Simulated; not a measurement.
# AlNi: a closer look at a trial structure, part 2 of 3

This session takes a relaxed cell of AlNi and sets out to see whether it has a gap, which orbitals make up the states near it and how charge is shared, tighten the relaxation, test it by its phonons and repeat the electronic structure at other levels of theory.

DFT PBE, scalar-relativistic, plane waves, PAW. Earlier steps stand in the parts before.

## 6. Phonon dispersion

Input file input.yaml:

```yaml
crystal:
  lattice:
    - [2.8942079079, 0.0, 0.0]
    - [0.0, 2.8942079079, 0.0]
    - [0.0, 0.0, 2.8942079079]
  atoms:
    - { symbol: Al, position: [0.0, 0.0, 0.0] }
    - { symbol: Ni, position: [0.5, 0.5, 0.5] }
basis:
  ecutwfc: 420
kpoints:
  mp_grid: { grid: [20, 20, 20] }
hamiltonian:
  xc: pbe
scf:
  occupations: { method: fermi_dirac, width: 0.15 }
output:
  eigenvalues: true
phonons:
  method: dfpt
  eigenvectors: true
  qmesh: [4, 4, 4]
  temperatures: { t_max: 1000, t_step: 100 }
  qpath:
    path:
      - [[0.0, 0.0, 0.0], [0.0, 0.5, 0.0], [0.5, 0.5, 0.0], [0.0, 0.0, 0.0], [0.5, 0.5, 0.5], [0.0, 0.5, 0.0]]
      - [[0.5, 0.5, 0.5], [0.5, 0.5, 0.0]]
    npoints: 8
```

Started as:

```bash
> dft run input.yaml --threads 1 --pin off --max-ram 2560MiB --backend cpu --events-out ev --progress --plain --runs-dir out
```

The program printed:

```text
Warning: RAYON_NUM_THREADS=1 ignored (pool sized by the plan → 1); use --threads N
Engine: dft, x86_64-unknown-linux-gnu
Pseudopotentials: kind: paw
Pseudopotential: Al, paw, valence charge 3, recommended cutoff 420 eV (normal), Al.paw
Pseudopotential: Ni, paw, valence charge 18, recommended cutoff 420 eV (normal), Ni.paw
Functional definition: PBE
  parameter kappa = 0.804
  parameter beta = 0.06672455060314922
  exchange = pbe_x(kappa = kappa, mu = beta*pi^2/3)
  correlation = pbe_c(beta = beta)
Crystal: 2 atoms, lattice volume = 24.243 Å³
Basis set: ecut = 420 eV, 461 PW (Γ), exchange–correlation on 40×40×40 points (8 copies of the dense FFT grid, shifted against one another)
Bands: 15, of which v1, the nominal top of the filled ones, is band 11 counted from 1 (10 counted from 0)
Symmetry: 48 space group operations
k-points: 286 of 8000
Non-local potential: Al, projectors of the file, l = 0: 2, l = 1: 2, l = 2: 1
Non-local potential: Ni, projectors of the file, l = 0: 3, l = 1: 2, l = 2: 3, l = 3: 1
PAW form: soft (Blöchl's): semilocal exchange-correlation on the pseudo side does not see the compensation charge
PAW one-centre angular grid: Al, 110 points (default); XC on 64 Gauss nodes
PAW one-centre angular grid: Ni, 590 points (default); XC on 64 Gauss nodes
Initial density: superposition of atomic densities (neutral atoms: chi_scale 0, normalization atom), corrected by the library's trained network
Initial wavefunctions: pseudopotential atomic-orbital guess
Functional: x = pbe(κ = 0.804, μ = 0.2195149727645171), c = pbe(β = 0.06672455060314922)
SCF iter   1: F=—  HF=-6378.562485 eV  |F-HF|=—  |Δ(HF+E_count)|=         —  Δρ=3.21e-3  dr2=1.72e-3  ethr=1.77e-3  ⟨swp⟩=4.5  Hψ=19316  notcnv=0
preconditioner: auto → none  [metal: Δε(μ)=0.005 eV  Ē_g=9.549 eV  σ=0.150 eV  W_gap=0.01  n_scr=6 (ndim 8)  ℏωp=27.2 eV  f_vac=0.000  D(μ)=0.87/eV (n_scr^D=6)  sad-step TF]
SCF iter   2: F=—  HF=-6378.562433 eV  |F-HF|=—  |Δ(HF+E_count)|=   5.18e-5  Δρ=1.92e-3  dr2=7.23e-4  ethr=8.21e-6  ⟨swp⟩=1.7  Hψ=7215  notcnv=0
SCF iter   3: F=—  HF=-6378.562368 eV  |F-HF|=—  |Δ(HF+E_count)|=   6.45e-5  Δρ=1.76e-4  dr2=5.49e-6  ethr=3.44e-6  ⟨swp⟩=1.0  Hψ=4295  notcnv=0
SCF iter   4: F=—  HF=-6378.562369 eV  |F-HF|=—  |Δ(HF+E_count)|=   1.02e-6  Δρ=6.05e-5  dr2=3.60e-7  ethr=2.62e-8  ⟨swp⟩=2.3  Hψ=6395  notcnv=0
SCF iter   5: F=—  HF=-6378.562377 eV  |F-HF|=—  |Δ(HF+E_count)|=   7.10e-6  Δρ=9.13e-6  dr2=6.29e-9  ethr=1.71e-9  ⟨swp⟩=2.3  Hψ=6409  notcnv=0
SCF iter   6: F=—  HF=-6378.562377 eV  |F-HF|=—  |Δ(HF+E_count)|=  6.16e-10  Δρ=2.18e-6  dr2=3.65e-10  ethr=2.99e-11  ⟨swp⟩=2.5  Hψ=7194  notcnv=0
SCF iter   7: F=-6378.562377 eV  HF=-6378.562377 eV  |F-HF|=9.09e-12  |Δ(HF+E_count)|=  6.46e-11  Δρ=3.24e-7  dr2=9.61e-12  ethr=1.00e-12  ⟨swp⟩=4.7  Hψ=19688  notcnv=0
SCF 1 converged in 7 iterations: F = -6378.562377 eV  dr2 = 9.61e-12
phonons: the bands overlap, so this run is a metal and interpolates without the dipole-dipole term. If the crystal is really an insulator or semiconductor, its LO-TO splitting is missing
NSCF: frozen V_eff on 286 k-points
NSCF: frozen V_eff on 726 k-points
DFPT response loops at q = (0, 0, 0) (fractional): preconditioner auto → Kerker (q_TF=auto, 2.664 Å⁻¹) (partly filled bands, converged f_vac=0.000); β = 1.00, the filter's whole step (`scf.mixing.beta` (0.50) is not read by the response loops under this deck's `scf.mixing.preconditioner`; to damp them name `kerker` or `kerker_dos`, under which they read `scf.mixing.beta`, and type it under 1.00, their step now; both keys bind the ground state too); Broyden in place of MSR1
NSCF: frozen V_eff on 4840 k-points
DFPT response loops at q = (0, 0, 0.25) (fractional): mixed as the last ones told, above
phonons.qmesh, q = [0.0000, 0.0000, 0.2500]: its response loops start from zero, take more passes and end by a threshold: the memory limit or budget leaves too little room for the subspace of the ground state's own states beside the solves, or none could be made (phonons.method)
NSCF: frozen V_eff on 2662 k-points
DFPT response loops at q = (0, 0, -0.5) (fractional): mixed as the last ones told, above
NSCF: frozen V_eff on 8800 k-points
NSCF: frozen V_eff on 8800 k-points
DFPT response loops at q = (0, 0.25, 0.25) (fractional): mixed as the last ones told, above
WARN: the rows of the DFPT responses at q = (0, 0.25, 0.25) (fractional) keep their convergence error (`phonons.method`): with the fields that take it off, they would hold 2.50 GiB against the 2.50 GiB of host memory that they are held to. Their loops stop at 1.0e-13 eV, whatever threshold is asked (which binds a field's loops), where little of the error is left, for 1.0 to 2.7 times the work of a run that holds them, on the crystals tried, all on norm-conserving files; one that stalls, that its mixing carries off, or that comes to the last eight passes of `scf.max_iter`, ahead of it is held to the threshold asked. For rows that lose it, give the run more memory, or run on fewer threads (--threads). The budget is ten elevenths of this run's memory maximum, which was set by `override`, `--max-ram`. Only more of that lifts it, as far as the next of its terms, where there is one: `probe`, the memory found free on the host or within its container's limit (plus what this process already holds); `hard-limit-fraction`, `--max-ram-frac`'s share of the host's memory or its container's limit, at most the whole
phonons.qmesh, q = [0.0000, 0.2500, 0.2500]: its response loops start from zero, take more passes and end by a threshold: the memory limit or budget leaves too little room for the subspace of the ground state's own states beside the solves, or none could be made (phonons.method)
NSCF: frozen V_eff on 4840 k-points
DFPT response loops at q = (0, 0.25, -0.5) (fractional): mixed as the last ones told, above
phonons.qmesh, q = [0.0000, 0.2500, -0.5000]: its response loops start from zero, take more passes and end by a threshold: the memory limit or budget leaves too little room for the subspace of the ground state's own states beside the solves, or none could be made (phonons.method)
```

Run time: 62 min. Hardware: 1 thread of Intel Xeon at 2.70GHz, shared host.

The run hit its time limit, so its numbers aren't used.

## 7. Zone-centre modes

input.yaml: that of step 6 with these lines changed.

```diff
@@ -21,8 +21 @@
   eigenvectors: true
-  qmesh: [4, 4, 4]
-  temperatures: { t_max: 1000, t_step: 100 }
-  qpath:
-    path:
-      - [[0.0, 0.0, 0.0], [0.0, 0.5, 0.0], [0.5, 0.5, 0.0], [0.0, 0.0, 0.0], [0.5, 0.5, 0.5], [0.0, 0.5, 0.0]]
-      - [[0.5, 0.5, 0.5], [0.5, 0.5, 0.0]]
-    npoints: 8
```

Started as:

```bash
> dft run input.yaml --threads 1 --pin off --max-ram 2560MiB --backend cpu --events-out ev --progress --plain --runs-dir out
```

The program printed (excerpt; [...] marks lines left out):

```text
Warning: RAYON_NUM_THREADS=1 ignored (pool sized by the plan → 1); use --threads N
[...]
[... 4 set-up lines as earlier in the session ...]
[...]
Crystal: 2 atoms, lattice volume = 24.243 Å³
[...]
  k mesh reduced under 8 symmetry operations, with k and −k counted as one. Each operation leaves every solved perturbation unchanged. A smaller set is not used because it would not reduce the number of displacements times k-points to solve
  ASR residual: 5.802e-4 → 0.000e0 eV/Å²; symmetrization residual: 1.623e-6 eV/Å²
  ASR residual per site (eV/Å²): 1.36e-4 5.80e-4
  Γ frequencies (cm⁻¹): 0.00 0.00 0.00 288.50 288.50 288.50
  non-analytic LO–TO correction: not included (Born effective charges unavailable; polar crystals: no LO–TO splitting at Γ)
```

It took 66 s on 1 thread of Intel Xeon at 2.70GHz, shared host; peak memory 1.1 GiB.

Optical levels at the zone centre, without the three acoustic modes (i: imaginary):

```tsv
cm⁻¹	meV	modes
288	35.8	3
```

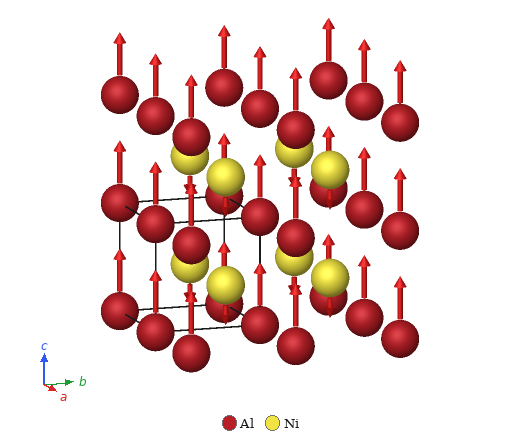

Displacements in the lowest optical mode (288 cm⁻¹), as red arrows in proportion to each atom's move. It is one member of a degenerate level, so its direction within the level is arbitrary.

## 8. The same geometry with r2SCAN

Input file input.yaml:

```yaml
crystal:
  lattice:
    - [2.8928586304, 0.0, 0.0]
    - [0.0, 2.8928586304, 0.0]
    - [0.0, 0.0, 2.8928586304]
  atoms:
    - { symbol: Al, position: [0.0, 0.0, 0.0] }
    - { symbol: Ni, position: [0.5, 0.5, 0.5] }
basis:
  ecutwfc: 500
kpoints:
  mp_grid: { grid: [20, 20, 20] }
  band_path:
    path:
      - [[0.0, 0.0, 0.0], [0.0, 0.5, 0.0], [0.5, 0.5, 0.0], [0.0, 0.0, 0.0], [0.5, 0.5, 0.5], [0.0, 0.5, 0.0]]
      - [[0.5, 0.5, 0.5], [0.5, 0.5, 0.0]]
    npoints: 14
hamiltonian:
  xc: r2scan
scf:
  occupations: { method: gaussian, width: 0.1 }
  n_extra_bands: 6
output:
  forces: true
  stress: true
  eigenvalues: true
  populations: true
  dos: { projected: true, de: 0.02, nscf_kmesh: { grid: [24, 24, 24] } }
  bader: true
```

Started as:

```bash
> dft run input.yaml --threads 1 --pin off --max-ram 2560MiB --backend cpu --events-out ev --progress --plain --runs-dir out
```

The program printed (excerpt; [...] marks lines left out):

```text
Warning: RAYON_NUM_THREADS=1 ignored (pool sized by the plan → 1); use --threads N
scf.n_extra_bands = 6 over 11 filled bands (N_el = 21.0): the run solves 17 bands
[...]
[... 1 set-up line as earlier in the session ...]
Pseudopotential: Al, paw, valence charge 3, recommended cutoff 500 eV (meta_gga), Al.paw
Pseudopotential: Ni, paw, valence charge 18, recommended cutoff 500 eV (meta_gga), Ni.paw
Functional definition: r2SCAN
[...]
Crystal: 2 atoms, lattice volume = 24.209 Å³
[...]
  k-point 0: bands = ["-93.2840", "-52.2076", "-52.2076", "-52.2076", "1.9809", "10.3465", "10.3465", "12.0706", "12.0706", "12.0706", "19.4433", "19.4433", "19.4433", "21.9838", "21.9838", "28.3936", "35.3403"]
[...]
--- Löwdin populations: 2 sites ---
  site symbol       q [e]
     0     Al      3.2948
     1     Ni     17.5189
  spilling = 0.008872 (of n_electrons = 21.000000)
--- Bader charges: 2 sites ---
  site symbol  charge [e]  shift [e]
     0     Al      1.7855     0.0013
     1     Ni     -1.7855     0.0013
  estimated error of the sums over rays = 4.0e-4 e
```

Run time: 58 s. Hardware: 1 thread of Intel Xeon at 2.70GHz, shared host; peak memory 0.49 GiB.

By site:

```tsv
atom	Löwdin electrons	Bader charge (e)	Bader volume (Å³)
Al1	3.29	+1.79	6.3
Ni2	17.52	-1.79	17.9
```

The Löwdin counts miss 0.19 of the 21 electrons, which the atomic orbitals do not span, so they are no charges.

From bands.tsv, the levels nearest the Fermi level at the path's corners, in eV from the Fermi level:

```
point  band 7  band 8  band 9  band 10  band 11  band 12  band 13  band 14
    Γ   -3.28   -1.56   -1.56    -1.56     5.82     5.82     5.82     8.36
    X   -2.77   -2.28   -2.28    -1.47    -0.62     8.60    10.45    10.45
    M   -3.09   -3.09   -2.10    -2.10    -0.99     1.56     2.67    13.12
    Γ   -3.28   -1.56   -1.56    -1.56     5.82     5.82     5.82     8.36
    R   -4.23   -0.96   -0.96     2.02     2.02     2.02     4.33     4.60
    X   -2.77   -2.28   -2.28    -1.47    -0.62     8.60    10.45    10.45
    R   -4.23   -0.96   -0.96     2.02     2.02     2.02     4.33     4.60
    M   -3.09   -3.09   -2.10    -2.10    -0.99     1.56     2.67    13.12
```

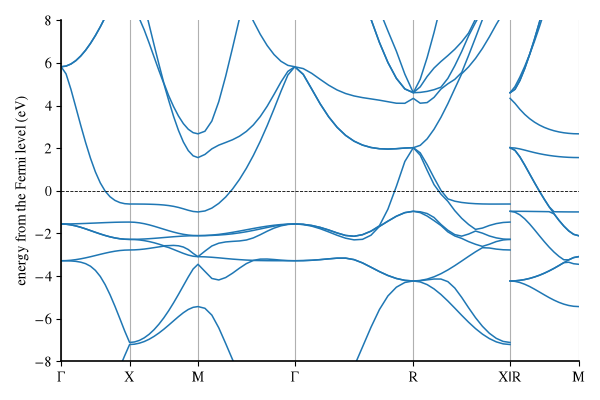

Bands along the path. Deeper bands lie below the window drawn.

States per cell in windows of 1 eV, from dos.tsv and pdos.tsv (zero at the Fermi level):

| from | to | total | Al 3s | Al 3p | Ni 4s | Ni 3d |
| --- | --- | --- | --- | --- | --- | --- |
| -8 | -7 | 0.39 | 0.14 | 0.17 | 0.05 | 0.03 |
| -7 | -6 | 0.50 | 0.16 | 0.21 | 0.04 | 0.08 |
| -6 | -5 | 0.63 | 0.15 | 0.24 | 0.04 | 0.20 |
| -5 | -4 | 0.98 | 0.09 | 0.36 | 0.07 | 0.45 |
| -4 | -3 | 2.10 | 0.04 | 0.54 | 0.02 | 1.46 |
| -3 | -2 | 3.58 | 0.01 | 0.21 | 0.05 | 3.26 |
| -2 | -1 | 2.90 | 0.01 | 0.15 | 0.02 | 2.67 |
| -1 | 0 | 1.16 | 0.02 | 0.22 | 0.04 | 0.85 |
| 0 | 1 | 0.58 | 0.04 | 0.22 | 0.02 | 0.27 |
| 1 | 2 | 0.34 | 0.02 | 0.14 | 0.04 | 0.09 |
| 2 | 3 | 0.73 | 0.13 | 0.16 | 0.17 | 0.15 |
| 3 | 4 | 0.75 | 0.19 | 0.24 | 0.09 | 0.13 |
| 4 | 5 | 0.73 | 0.18 | 0.26 | 0.08 | 0.09 |
| 5 | 6 | 0.81 | 0.14 | 0.36 | 0.10 | 0.07 |

Below -8 eV lie 9 or so more states.

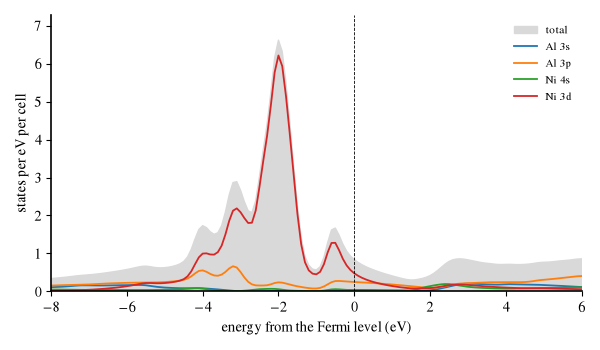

Total and projected density of states, smoothed over about 0.40 eV.

## 9. Changed: hubbard.sites [{species: Ni, l: d, u_eff: 5.0}], hubbard.double_counting amf, occupations.method methfessel_paxton

Input file input.yaml:

```yaml
crystal:
  lattice:
    - [2.8928586304, 0.0, 0.0]
    - [0.0, 2.8928586304, 0.0]
    - [0.0, 0.0, 2.8928586304]
  atoms:
    - { symbol: Al, position: [0.0, 0.0, 0.0] }
    - { symbol: Ni, position: [0.5, 0.5, 0.5] }
basis:
  ecutwfc: 500
kpoints:
  mp_grid: { grid: [20, 20, 20] }
hamiltonian:
  xc: r2scan
  hubbard: { sites: [{ species: Ni, l: d, u_eff: 5.0 }], double_counting: amf }
scf:
  occupations: { method: methfessel_paxton, width: 0.1 }
output:
  forces: true
  eigenvalues: true
  stress: true
```

Started as:

```bash
> dft run input.yaml --threads 1 --pin off --max-ram 2560MiB --backend cpu --events-out ev --progress --plain --runs-dir out
```

The program printed (excerpt; [...] marks lines left out):

```text
Warning: RAYON_NUM_THREADS=1 ignored (pool sized by the plan → 1); use --threads N
Al: projections on atomic orbitals take those of the free atom [Ne] 3s2 3p1, of charge +0.00 (hamiltonian.pseudopotentials.projection_atoms); the dataset's partial waves leave at most 3.3e-8 of an orbital's norm unspanned inside its sphere
[...]
  atom   2  Ni     0.00000000     0.00000000     0.00000000
[...]
--- Stress (GPa, compression-positive) ---
       -5.202866       0.000000       0.000000
        0.000000      -5.202866       0.000000
        0.000000       0.000000      -5.202866
  P = ⅓ Tr σ = -5.2029 GPa (-52.029 kbar)
--- Band table (eV; the first three rows and the last of 286) ---
  k-point 0: bands = ["-93.2925", "-52.2158", "-52.2158", "-52.2158", "1.9806", "10.3938", "10.3938", "12.0269", "12.0269", "12.0269", "19.4435", "19.4435", "19.4435", "21.9851", "21.9851"]
[...]
Occupation matrices written to <dir>
```

Run time: 16 s. Hardware: 1 thread of Intel Xeon at 2.70GHz, shared host; peak memory 0.55 GiB.

```tsv
run	ending	energy change	pressure (GPa)	gap (eV)	force (eV/Å)	cycles	time
step 8	converged	0	-5.1	0.00	0.00	8	58 s
variant	converged	-0.7 meV/atom (σ→0) (U changed: no physical gain or loss)	-5.2	0.00	0.00	8	16 s
```

Changing the Hubbard U and smearing moves the energy by -0.7 meV/atom (σ→0 values). The U term adds an energy of its own, so the shift says nothing about which run is better.

[end of part 2 of 3]
